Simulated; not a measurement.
**Bands, cutoff and cost in G0W0 for Al2InSb2As (zincblende [001] superlattice)**

How do accuracy and time trade against each other in G0W0 on Al2InSb2As (zincblende [001] superlattice)?

Method: G0W0 on PBEsol, plane waves, PAW; PAW set soft_1.

### Step 1. The structure

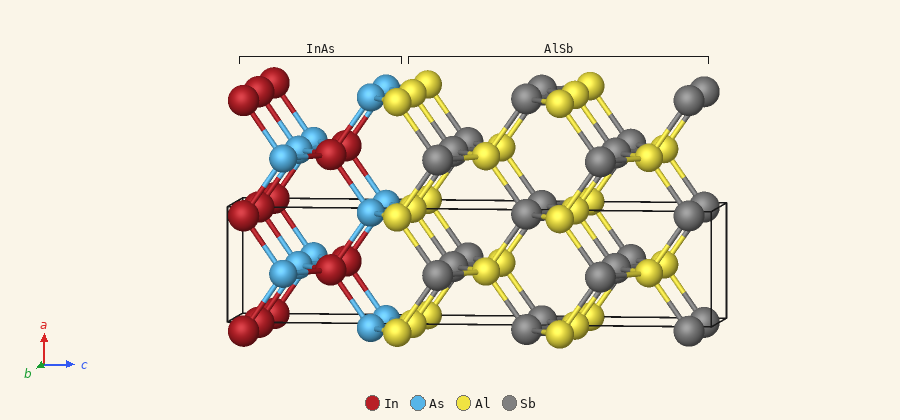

The starting structure, seen from the side, with the c axis across the page (indium red, arsenic blue, aluminium yellow, antimony grey). 2×2×1 cells are drawn. Some periodic images of atoms are drawn too.

The cell holds 12 atoms: 2 In, 2 As, 4 Al and 4 Sb. Cell: a = 4.346 Å, b = 4.330 Å, c = 18.345 Å, α = 90.0°, β = 90.0°, γ = 90.0°. It derives from InAs. Regions: InAs, 4 atoms (2 In and 2 As); AlSb, 8 atoms (4 Al and 4 Sb). The structure's axis is c.

The structure was relaxed with PBEsol. The runs that relaxed it are not among those shown. Spin-orbit coupling is left out unless a step names it.

### Step 2. 364 empty bands, screening to 60 eV

Now the one-shot GW correction: screening in the RPA, then the self-energy of the levels asked for. This step takes PAW set soft_1 files.

Contents of input.yaml:

```yaml
crystal:
  lattice:
    - [4.3461366241, 0.0, 0.0]
    - [0.0, 4.3295074233, 0.0]
    - [0.0, 0.0, 18.3449029213]
  atoms:
    - { symbol: In, position: [0.0, 0.0, 0.0484018923] }
    - { symbol: As, position: [0.5, 0.0, 0.1303453711] }
    - { symbol: In, position: [0.5, 0.5, 0.2128418106] }
    - { symbol: As, position: [0.0, 0.5, 0.2957213601] }
    - { symbol: Al, position: [0.0, 0.0, 0.3660373664] }
    - { symbol: Sb, position: [0.5, 0.0, 0.4495942021] }
    - { symbol: Al, position: [0.5, 0.5, 0.5336805127] }
    - { symbol: Sb, position: [0.0, 0.5, 0.6176473286] }
    - { symbol: Al, position: [0.0, 0.0, 0.7019290415] }
    - { symbol: Sb, position: [0.5, 0.0, 0.7858660113] }
    - { symbol: Al, position: [0.5, 0.5, 0.8703319099] }
    - { symbol: Sb, position: [0.0, 0.5, 0.9532408047] }
kpoints:
  mp_grid: { grid: [4, 4, 2] }
hamiltonian:
  xc: pbesol
  pseudopotentials: { kind: paw, paw: { folder: soft_1 }, xc_functional: pbe }
scf:
  occupations: { method: fixed }
gw:
  n_empty_bands: 364
  ecut_chi: 60
  qp_bands: [v4, c4]
  qp_kpoints: band_edges
  screening: { model: contour_deformation }
```

The run is started by

```sh
dft run input.yaml --threads 3 --pin off --max-ram 92160MiB --backend cuda --events-out ev --progress --plain --runs-dir out --devices 1 --max-vram 13GiB
```

Numbers of over 12 decimals in the logs are rounded to 6 here.

Output:

```text
GPUs: using 1 of 1 available (devices: 1).
Engine: dft, x86_64-unknown-linux-gnu
Pseudopotentials: kind: paw
Pseudopotential: In, paw, valence charge 13, recommended cutoff 420 eV (normal), soft_1/In.paw
Pseudopotential: As, paw, valence charge 15, recommended cutoff 420 eV (normal), soft_1/As.paw
Pseudopotential: Al, paw, valence charge 3, recommended cutoff 420 eV (normal), soft_1/Al.paw
Pseudopotential: Sb, paw, valence charge 15, recommended cutoff 420 eV (normal), soft_1/Sb.paw
Functional definition: PBEsol
  exchange = pbesol_x
  correlation = pbesol_c
device memory: the entry about to start is reckoned to put 4.7 GiB on a device that reports 53.2 GiB free (of which the cap on the GPU budget leaves the run 13.0 GiB)
GPU FFT provider: cuFFT
GPU libraries: cuBLAS 13.8.2, cuFFT 12.4.0, cuSOLVER 12.3.4
Crystal: 12 atoms, lattice volume = 345.189 Å³
Basis set: ecut = 420 eV, 6761 PW (Γ)
Bands: 77, of which v1, the nominal top of the filled ones, is band 64 counted from 1 (63 counted from 0)
Symmetry: 4 space group operations
Space group: Pmm2 (ITA 25), of the structure as read, at distance tolerance 7.0e-5 Å
k-points: 18 of 32
Non-local potential: In, projectors of the file, l = 0: 2, l = 1: 2, l = 2: 2, l = 3: 1
Non-local potential: As, projectors of the file, l = 0: 2, l = 1: 2, l = 2: 3, l = 3: 1
Non-local potential: Al, projectors of the file, l = 0: 2, l = 1: 2, l = 2: 1
Non-local potential: Sb, projectors of the file, l = 0: 2, l = 1: 2, l = 2: 2, l = 3: 1
PAW form: soft (Blöchl's): semilocal exchange-correlation on the pseudo side does not see the compensation charge
PAW frozen core: In, regenerated for the run's functional, and the local potential with it (the file was generated under x = pbe(κ = 0.804, μ = 0.219515), c = pbe(β = 0.066725))
PAW frozen core: As, regenerated for the run's functional, and the local potential with it (the file was generated under x = pbe(κ = 0.804, μ = 0.219515), c = pbe(β = 0.066725))
PAW frozen core: Al, regenerated for the run's functional, and the local potential with it (the file was generated under x = pbe(κ = 0.804, μ = 0.219515), c = pbe(β = 0.066725))
PAW frozen core: Sb, regenerated for the run's functional, and the local potential with it (the file was generated under x = pbe(κ = 0.804, μ = 0.219515), c = pbe(β = 0.066725))
PAW one-centre angular grid: In, 590 points (default); XC on 64 Gauss nodes
PAW one-centre angular grid: As, 590 points (default); XC on 64 Gauss nodes
PAW one-centre angular grid: Al, 110 points (default); XC on 64 Gauss nodes
PAW one-centre angular grid: Sb, 590 points (default); XC on 64 Gauss nodes
Initial density: superposition of atomic densities (chi_scale 0.1, normalization cell, long waves kept (reshape's long-wave potential 0.45 eV rms))
Initial wavefunctions: pseudopotential atomic-orbital guess
GPU buffer pool allocated for 112500 grid points (all kernels)
GPU transforms: local potential and band sums: pruned to the plane-wave sphere, on 30×30×125
Functional: x = pbesol(κ = 0.804, μ = 0.123457), c = pbesol(β = 0.046)
SCF iter   1: F=—  HF=-48410.206325 eV  |F-HF|=—  |Δ(HF+E_count)|=         —  Δρ=2.82e-2  dr2=4.84e0  ethr=3.10e-3  ⟨swp⟩=5.0  Hψ=4702  notcnv=0  defer=172
preconditioner: auto → Resta (q_TF=auto, 2.313 Å⁻¹)  ε∞=3.5  [insulator: Δε(μ)=0.704 eV  Ē_g=10.378 eV  n_scr=84 (ndim 8)  ℏωp=16.5 eV  f_vac=0.000  ε∞_Penn≈3.5]
SCF iter   2: F=—  HF=-48409.609868 eV  |F-HF|=—  |Δ(HF+E_count)|=   5.96e-1  Δρ=1.67e-2  dr2=1.20e0  ethr=3.10e-3  ⟨swp⟩=2.6  Hψ=1729  notcnv=0  defer=165
SCF iter   3: F=—  HF=-48409.432404 eV  |F-HF|=—  |Δ(HF+E_count)|=   1.77e-1  Δρ=8.04e-3  dr2=3.68e-1  ethr=9.39e-4  ⟨swp⟩=2.6  Hψ=1503  notcnv=0  defer=194
SCF iter   4: F=—  HF=-48409.378530 eV  |F-HF|=—  |Δ(HF+E_count)|=   5.39e-2  Δρ=1.07e-3  dr2=7.53e-3  ethr=2.88e-4  ⟨swp⟩=2.2  Hψ=1639  notcnv=0  defer=197
SCF iter   5: F=—  HF=-48409.382275 eV  |F-HF|=—  |Δ(HF+E_count)|=   3.74e-3  Δρ=4.89e-4  dr2=1.47e-3  ethr=5.88e-6  ⟨swp⟩=2.6  Hψ=2507  notcnv=0  defer=198
SCF iter   6: F=—  HF=-48409.382911 eV  |F-HF|=—  |Δ(HF+E_count)|=   6.37e-4  Δρ=1.59e-4  dr2=4.78e-4  ethr=1.15e-6  ⟨swp⟩=2.1  Hψ=2455  notcnv=0  defer=198
SCF iter   7: F=—  HF=-48409.382947 eV  |F-HF|=—  |Δ(HF+E_count)|=   3.55e-5  Δρ=6.35e-5  dr2=7.19e-5  ethr=3.74e-7  ⟨swp⟩=2.0  Hψ=2415  notcnv=0  defer=182
SCF iter   8: F=—  HF=-48409.382958 eV  |F-HF|=—  |Δ(HF+E_count)|=   1.14e-5  Δρ=2.59e-5  dr2=8.68e-6  ethr=5.62e-8  ⟨swp⟩=2.0  Hψ=2475  notcnv=0  defer=127
SCF iter   9: F=—  HF=-48409.382960 eV  |F-HF|=—  |Δ(HF+E_count)|=   2.17e-6  Δρ=9.35e-6  dr2=4.57e-7  ethr=6.78e-9  ⟨swp⟩=2.0  Hψ=2423  notcnv=0  defer=127
SCF iter  10: F=-48409.382961 eV  HF=-48409.382961 eV  |F-HF|=4.30e-8  |Δ(HF+E_count)|=   5.01e-7  Δρ=3.09e-6  dr2=4.74e-8  ethr=7.81e-11  ⟨swp⟩=12.6  Hψ=6041  notcnv=0
SCF 1 converged in 10 iterations: F = -48409.382961 eV  dr2 = 4.74e-8
  greatest PAW one-centre occupation: 0.999 electrons in one spin orbital (limit 2), on the As atom at site 1 (counted from 0), in its partial waves of l = 2
device memory: the entry about to start is reckoned to put 5.7 GiB (of the 5.8 GiB reckoned in all, the device holds 0.2 GiB already) on a device that reports 53.0 GiB free (of which the cap on the GPU budget leaves the run 12.8 GiB)
NSCF: frozen V_eff on 18 k-points
the band table was solved once the SCF had ended and its energy, with any forces and stress, was formed, with the checks that follow a solve (5274 applications of the Hamiltonian). They found nothing against the state; the energy, forces and stress were not computed again (output.eigenvalues in the input reference)
device memory: the entry about to start is reckoned to put 7.5 GiB on a device that reports 53.2 GiB free (of which the cap on the GPU budget leaves the run 13.0 GiB)
NSCF: frozen V_eff on 18 k-points
G₀W₀ screening: q 1/18
[... further progress lines ...]
SCF converged after 10 iterations
Free energy (F): -48409.382961 eV
Harris-Foulkes:  -48409.382961 eV  (|F-HF|=4.30e-8)
Internal energy: -48409.382961 eV  (E = F + TS)
E sigma→0 (E₀):  -48409.382961 eV
Fermi energy:    6.697307 eV
--- Per-component energies (eV) ---
  E_band       = -1487.801987
  E_kinetic    = 1378.451725
  E_local      = -17622.249742  (includes V_loc(G=0)·N_el)
  E_nonlocal   = 1487.194978
  E_hartree    = 8159.146483
  E_xc         = -959.251097
  E_vxc        = -799.638277  (∫ρ·V_xc dr)
  E_paw        = -31930.921395  (= ΣΔE_a)
  E_vpaw       = -2249.847617  (= ΣTr[D̂ρ^β])
  E_aug_tail   = 0.000799  (compensation charges beyond the density's cutoff)
  E_ewald      = -8925.563355
  E_core_change = 3.808644  (= ΣΔE_core)
  E_smearing   = -0.000000  (= −TS)
  E_closure    = -0.000000  (closes the sum)
  Σ components = -48409.382961   (vs F -48409.382961, Δ=0.00e0)
--- Band table (eV; the first three rows and the last of 18) ---
  k-point 0: bands = [... 60 lower, 5.9182, 6.5063, 6.5498, 6.6973, 7.2618, 7.6400, 7.9249, 8.0181, ... 9 higher]
  k-point 1: bands = [... 60 lower, 6.1451, 6.2093, 6.3385, 6.5906, 7.6137, 7.7507, 7.9638, 8.1152, ... 9 higher]
  k-point 2: bands = [... 60 lower, 5.8171, 5.8476, 5.9728, 6.3353, 7.8003, 8.1591, 8.3276, 8.6189, ... 9 higher]
  k-point 17: bands = [... 60 lower, 4.1763, 4.1984, 4.2149, 4.2435, 8.1367, 8.1582, 8.3116, 8.3187, ... 9 higher]
--- G₀W₀: contour deformation, 7 samples at zero and on the imaginary axis and 1 off it, 32 q-points, 364 empty bands' worth ---
  eigenvalues of the whole cell's RPA ε∞ on this k-mesh (on a slab, of 1 + 4πα/V) = 18.3832, 23.8738, 28.9225; static W/v taken at q = 0 is 0.033641
  gw.qp_kpoints: band_edges: 12 of 18 stored k-points solved, in 1 pass; an edge of the gap read off the rows below is read off those points alone
    valence top: of the k-points left out ik 8 came nearest to being solved in a further pass, in band 64 (counted from 1, as in the quasiparticle table): it holds the edge there only if its correction is more favourable than any solved in that band by at least 1.020 eV; those differ by 0.159 eV
    conduction bottom: of the k-points left out ik 11 came nearest to being solved in a further pass, in band 65 (counted from 1, as in the quasiparticle table): it holds the edge there only if its correction is more favourable than any solved in that band by at least 0.693 eV; those differ by 0.354 eV
    ik  band        ε_KS         Σx   Σc(E_QP)       V_xc       Z   E_QP_lin       E_QP  E_QP is
     0    61      5.9182   -14.3293     1.3896   -12.7687  0.7441     5.7461     5.7473  root
     0    62      6.5063   -14.6184     0.8413   -13.7176  0.7562     6.4467     6.4469  root
     0    63      6.5498   -15.0206     1.2034   -13.7126  0.7533     6.4449     6.4453  root
     0    64      6.6973   -14.8858     1.1231   -13.6746  0.7550     6.6090     6.6092  root
     0    65      7.2618   -10.4778    -3.0477   -14.0455  0.7653     7.8112     7.7819  root
     0    66      7.6400    -5.9025    -3.5440    -9.6452  0.7623     7.8403     7.8387  root
     0    67      7.9249    -6.1536    -3.5265    -9.8905  0.7610     8.1373     8.1354  root
     0    68      8.0181    -6.7471    -3.5739   -10.5792  0.7610     8.2795     8.2763  root
     1    61      6.1451   -14.7166     1.3399   -13.2296  0.7472     5.9973     5.9981  root
     1    62      6.2093   -15.1189     1.3312   -13.6703  0.7477     6.0914     6.0919  root
     1    63      6.3385   -14.5263     1.2238   -13.1682  0.7515     6.2036     6.2043  root
     1    64      6.5906   -14.6543     1.1209   -13.4376  0.7538     6.4945     6.4949  root
     1    65      7.6137    -6.0942    -3.5297    -9.8402  0.7615     7.8321     7.8301  root
     1    66      7.7507    -7.4232    -3.2660   -10.9514  0.7641     8.0160     8.0129  root
     1    67      7.9638    -8.8089    -3.1317   -12.2781  0.7594     8.3072     8.3012  root
     1    68      8.1152    -6.4429    -3.5832   -10.2701  0.7568     8.3619     8.3591  root
     2    61      5.8171   -14.5374     1.1808   -13.2335  0.7483     5.6935     5.6940  root
     2    62      5.8476   -14.6013     1.4676   -12.9606  0.7434     5.6734     5.6746  root
     2    63      5.9728   -14.4289     1.1167   -13.1949  0.7500     5.8550     5.8555  root
     2    64      6.3353   -14.9545     1.3031   -13.5231  0.7501     6.2064     6.2070  root
     2    65      7.8003    -9.3724    -3.1887   -12.9895  0.7623     8.2409     8.2288  root
     2    66      8.1591    -7.6192    -3.5162   -11.4723  0.7613     8.5021     8.4960  root
     2    67      8.3276    -7.0441    -3.6037   -10.9587  0.7581     8.6436     8.6385  root
     2    68      8.6189    -6.5966    -3.7110   -10.5851  0.7543     8.9003     8.8963  root
[...]
17    61      4.1763   -14.1935     1.9736   -11.9710  0.7193     3.9241     3.9274  root
    17    62      4.1984   -14.1265     1.9716   -11.8898  0.7194     3.9294     3.9333  root
    17    63      4.2149   -13.9628     1.9379   -11.7645  0.7195     3.9509     3.9546  root
    17    64      4.2435   -13.8831     1.8656   -11.7709  0.7220     3.9936     3.9969  root
    17    65      8.1367    -5.7868    -3.5446    -9.5157  0.7622     8.3224     8.3210  root
    17    66      8.1582    -5.7921    -3.5327    -9.5104  0.7630     8.3453     8.3438  root
    17    67      8.3116    -7.2533    -3.4343   -10.9625  0.7607     8.5900     8.5864  root
    17    68      8.3187    -6.1789    -3.5222    -9.8965  0.7664     8.5156     8.5140  root
```

Run time: 83 s. Hardware: 1 × NVIDIA H100 80GB HBM3 (shared by 6 runs) with 3 threads of AMD EPYC 7R13 (Zen 3), shared host; peak memory 2.5 GiB.

The column dr2 measures how far the density is from self-consistency, as an energy; F and HF (Harris–Foulkes) agree once it is small.

Numbers from this step:

| Property | Result |
| --- | --- |
| bands summed | 428 |
| RPA ε∞ on this mesh (eigenvalues) | 18.38, 23.87, 28.92 |
| plane waves in the screening matrix | 347 |
| q-points in the mesh | 32 |
| G0W0 gap on the mesh | 1.173 eV |
| k of the valence top | 0, 0, 0 |
| k of the conduction bottom | 0, 0, 0 |
| starting gap on the mesh | 0.5645 eV |
| Z at the valence top | 0.7550 |
| Z at the conduction bottom | 0.7653 |
| least direct G0W0 gap on the computed points | 1.173 eV |

The gap on the mesh goes from 0.56 eV to 1.17 eV, a correction of +0.61 eV. Between the two edge states, bare exchange in place of the xc potential would open the gap by 4.78 eV, and correlation takes back 4.17 eV.

### Step 3. 1439 empty bands, screening to 150 eV

Bands and screening cutoff are moved together, since each hides the error of the other.

input.yaml: that of step 2 with these lines changed.

```diff
@@ -26,4 +26,4 @@
 gw:
-  n_empty_bands: 364
-  ecut_chi: 60
+  n_empty_bands: 1439
+  ecut_chi: 150.0
   qp_bands: [v4, c4]
```

Output:

```text
GPUs: using 1 of 1 available (devices: 1).
[...]
GPU FFT provider: cuFFT
GPU libraries: cuBLAS 13.8.2, cuFFT 12.4.0, cuSOLVER 12.3.4
Crystal: 12 atoms, lattice volume = 345.189 Å³
Basis set: ecut = 420 eV, 6761 PW (Γ)
Bands: 77, of which v1, the nominal top of the filled ones, is band 64 counted from 1 (63 counted from 0)
[... 1 set-up line as in the run before ...]
[...]
k-points: 18 of 32
[...]
GPU buffer pool allocated for 112500 grid points (all kernels)
[...]
SCF iter   1: F=—  HF=-48410.206325 eV  |F-HF|=—  |Δ(HF+E_count)|=         —  Δρ=2.82e-2  dr2=4.84e0  ethr=3.10e-3  ⟨swp⟩=5.0  Hψ=4702  notcnv=0  defer=172
[...]
SCF iter  10: F=-48409.382961 eV  HF=-48409.382961 eV  |F-HF|=4.30e-8  |Δ(HF+E_count)|=   5.01e-7  Δρ=3.09e-6  dr2=4.74e-8  ethr=7.81e-11  ⟨swp⟩=12.6  Hψ=6041  notcnv=0
SCF 1 converged in 10 iterations: F = -48409.382961 eV  dr2 = 4.74e-8
[...]
NSCF: frozen V_eff on 18 k-points
[...]
G₀W₀ screening: q 1/18
[... further progress lines ...]
SCF converged after 10 iterations
Free energy (F): -48409.382961 eV
[...]
Internal energy: -48409.382961 eV  (E = F + TS)
E sigma→0 (E₀):  -48409.382961 eV
Fermi energy:    6.697307 eV
[...]
--- Band table (eV; the first three rows and the last of 18) ---
  k-point 0: bands = [... 60 lower, 5.9182, 6.5063, 6.5498, 6.6973, 7.2618, 7.6400, 7.9249, 8.0181, ... 9 higher]
  k-point 1: bands = [... 60 lower, 6.1451, 6.2093, 6.3385, 6.5906, 7.6137, 7.7507, 7.9638, 8.1152, ... 9 higher]
  k-point 2: bands = [... 60 lower, 5.8171, 5.8476, 5.9728, 6.3353, 7.8003, 8.1591, 8.3276, 8.6189, ... 9 higher]
  k-point 17: bands = [... 60 lower, 4.1763, 4.1984, 4.2149, 4.2435, 8.1367, 8.1582, 8.3116, 8.3187, ... 9 higher]
[...]
`?` marks the rows in doubt; gw_qp.tsv's column doubts and the gw_qp event give each row's grounds
[...]
0    61      5.9182   -14.3293     1.0718   -12.7687  0.7422     5.4065     5.4294  root
     0    62      6.5063   -14.6184     0.4580   -13.7176  0.7536     6.0497     6.0635  root
     0    63      6.5498   -15.0206     0.8263   -13.7126  0.7507     6.0476     6.0681  root
     0    64      6.6973   -14.8858     0.7471   -13.6746  0.7526     6.2160     6.2333  root
     0    65      7.2618   -10.4778    -3.4225   -14.0455  0.7633     7.4077     7.4070  root
     0    66      7.6400    -5.9025    -3.7261    -9.6452  0.7615     7.6566     7.6566  root
     0    67      7.9249    -6.1536    -3.7089    -9.8905  0.7600     7.9529     7.9529  root
     0    68      8.0181    -6.7471    -3.7932   -10.5792  0.7598     8.0571     8.0570  root
[...]
4    61      5.6102   -14.4513     1.2542   -12.6816  0.7391     5.0634     5.0946  root ?
[...]
12    62      5.6628   -14.4333     1.2310   -12.6883  0.7400     5.1179     5.1488  root ?
[...]
13    62      5.6628   -14.4332     1.2309   -12.6882  0.7399     5.1179     5.1487  root ?
[...]
17    65      8.1367    -5.7868    -3.7276    -9.5157  0.7613     8.1381     8.1381  root
    17    66      8.1582    -5.7921    -3.7211    -9.5104  0.7621     8.1554     8.1554  root
    17    67      8.3116    -7.2533    -3.6792   -10.9625  0.7592     8.3416     8.3415  root
    17    68      8.3187    -6.1789    -3.7258    -9.8965  0.7655     8.3104     8.3104  root
```

The job ended after 4.7 min (1 × NVIDIA H100 80GB HBM3 (shared by 6 runs) with 3 threads; peak memory 10 GiB).

This step gave:

* bands summed: 1503
* RPA ε∞ on this mesh (eigenvalues): 18.37, 23.86, 28.92
* plane waves in the screening matrix: 1453
* q-points in the mesh: 32
* G0W0 gap on the mesh: 1.174 eV
* k of the valence top: 0, 0, 0
* k of the conduction bottom: 0, 0, 0
* starting gap on the mesh: 0.5645 eV
* Z at the valence top: 0.7526
* Z at the conduction bottom: 0.7633
* least direct G0W0 gap on the computed points: 1.174 eV

Against the run with 4×4×2 mesh, 364 empty bands, screening to 60 eV, PAW set soft_1 files, the gap moves by +0.001 eV.

### Step 4. Side by side

Times are wall times on 1 × NVIDIA H100 80GB HBM3 (shared by 6 runs) with 3 threads of AMD EPYC 7R13 (Zen 3), shared host, good to a factor of about two.

```tsv
mesh	files	frequency	bands summed	cutoff (eV)	start (eV)	G0W0 (eV)	time	host memory (GiB)
4×4×2	PAW set soft_1	contour deformation	428	60	0.565	1.173	83 s	2.5
4×4×2	PAW set soft_1	contour deformation	1503	150	0.565	1.174	4.7 min	10
```

How the two edges are built up, in eV (the quasiparticle level is the starting level plus Σx plus Σc less Vxc):

```tsv
run	edge	start	Σx	Σc	Vxc	Z	QP
428 bands	valence top	6.70	-14.89	1.12	-13.67	0.76	6.61
428 bands	conduction bottom	7.26	-10.48	-3.05	-14.05	0.77	7.78
1503 bands	valence top	6.70	-14.89	0.75	-13.67	0.75	6.23
1503 bands	conduction bottom	7.26	-10.48	-3.42	-14.05	0.76	7.41
```

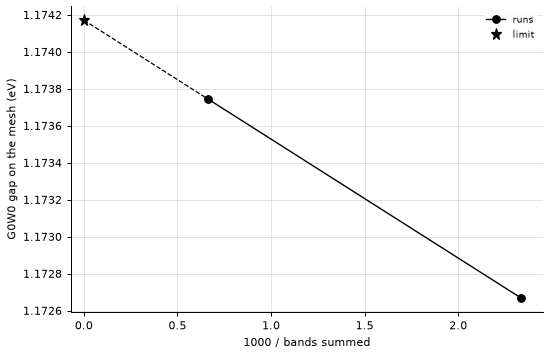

The gap against one over the number of bands; the dashed line carries the two highest rungs to the limit.

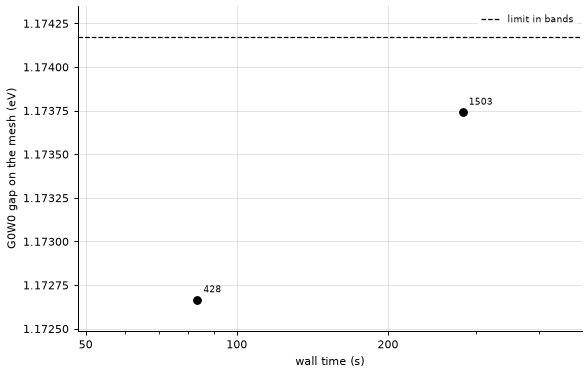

Result against wall time.

### Step 5. Summary of results

| Quantity | Value |
| --- | --- |
| 428 bands, 60 eV | 1.173 eV |
| 1503 bands, 150 eV | 1.174 eV |
| estimated limit in bands and cutoff | 1.17 eV |
| mesh and start | 4×4×2, PBEsol |

**Reading.** A line in one over the bands through the two rungs gives 1.17 eV, +0.0004 eV from the top rung; with two points alone it is an unchecked estimate. The rungs stand 0.00 eV (428 bands) and 0.00 eV (1503 bands) from it. From 428 to 1503 bands the gap moves by +0.001 eV while the time grows 3.4-fold. Σc changes by −0.38 eV at the valence top and −0.37 eV at the conduction bottom, so the levels themselves move more than the gap between them. The 4×4×2 mesh is coarse for this cell (its supercell is 17 Å along the shortest edge). The RPA ε∞ on it, from the PBEsol start, is 18.37, 23.86 and 28.92; such meshes misread the long-range screening, most where the gap is narrow. The many-body steps are scalar-relativistic: spin-orbit coupling is not in them.

[Paths, hosts, dates, memory and timing lines, banners, echoed tables and standing remarks are left out of the program output.]

[Logs are printed without paths, hosts, clocks, repeated set-up lines and the standing remarks that a program may print on its own settings, such as how far it seeks lower states.]

[Runs of the session that timed out or met a known fault of the program may be left out.]

[Cells called generated may have been cut or substituted from an entry of the Crystallography Open Database or the Materials Project.]

[Hosts, paths, dates, database ids (printed as entryN), source tags and the programs' standing remarks are cut or masked in the printed files.]
